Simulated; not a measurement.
Input

```
crystal:
  periodic: [false, false, false]
  atoms:
    - {symbol: C, position_ang: [-2.084405, -0.479247, 0.855891]}
    - {symbol: Au, position_ang: [-2.445056, -3.262395, 1.958235]}
    - {symbol: S, position_ang: [-0.731124, -0.600293, 1.764547]}
    - {symbol: S, position_ang: [-3.342539, -1.599247, 0.600270]}
    - {symbol: H, position_ang: [-2.275243, 0.451160, 0.291115]}
basis:
  gaussian:
    orbitals: def2-TZVPD
hamiltonian:
  xc: pbe0
output: {forces: true, orbitals: {seedname: orbitals}}
```

Command:

```sh
dft run input.yaml --threads 2 --pin off --max-ram 4350MiB --events-out events.jsonl --progress --plain --runs-dir runs
```

Geometry: PBE0-D3(BJ)/def2-SVP; core potentials replace the inner electrons of Au.

The calculation used isolated molecule in a Gaussian basis; Kohn-Sham density functional theory, functional PBE0.

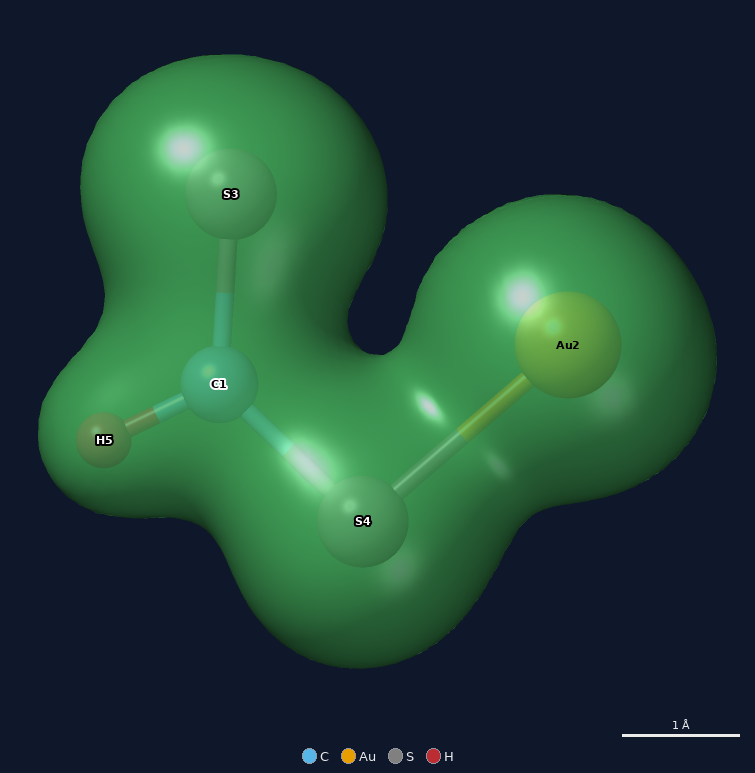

CHAuS2 (SMILES S=C[S][Au]). Isosurface of the electron density at 0.2 e/Å³ (green), seen across its widest extent.

How is the density connected at this value?

Answer. At this value the surface is in one piece. It bridges the sampled C–S (1.63 Å), Au–S (2.33 Å), C–H (1.11 Å) and C–S (1.70 Å) contacts, where the density stays above the isovalue. On the grid the lowest density along these lines, outside the cores, is 1.6 e/Å³ (C–S, 1.63 Å), 0.7 e/Å³ (Au–S, 2.33 Å), 1.9 e/Å³ (C–H, 1.11 Å) and 1.5 e/Å³ (C–S, 1.70 Å).

The run behind this (5 atoms in its input) took 5.4 s on 2 threads of Intel Xeon at 2.7 GHz. The host was shared, and the program was a development build.
